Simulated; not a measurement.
# Where in k electrons pass: Σ5(310) grain boundary in bcc Mo, shift (0.5, 0.5)

Electrons pass Σ5(310) grain boundary in bcc Mo, shift (0.5, 0.5) along the stacking direction (PBE). Each point is one wave vector in the plane, which is kept on the way through; one spin is counted, at the Fermi level. The mesh has 20 × 20 points.

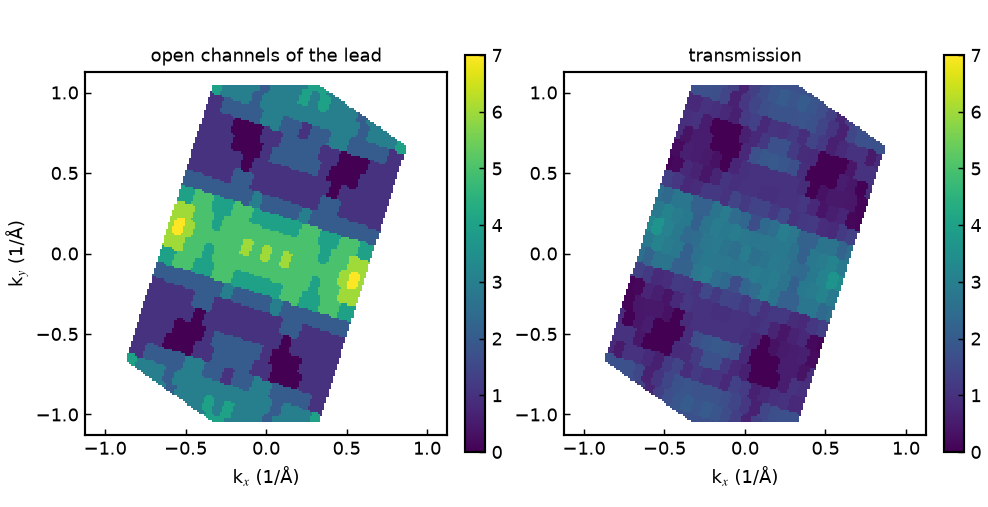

Averaged over the zone the lead offers 2.48 channels a cell and 1.4 pass, 55 %. Over 7 % of the zone the lead has no channel at this energy, so nothing can pass there.

Values given without a source come from calculations.

Cost of the run (SCF and transmission, PBE, Mo, 43 atoms, k-mesh 8×8×1, cutoff 420 eV): 22 min of wall time on 4 threads of Arm Neoverse V2, shared host.
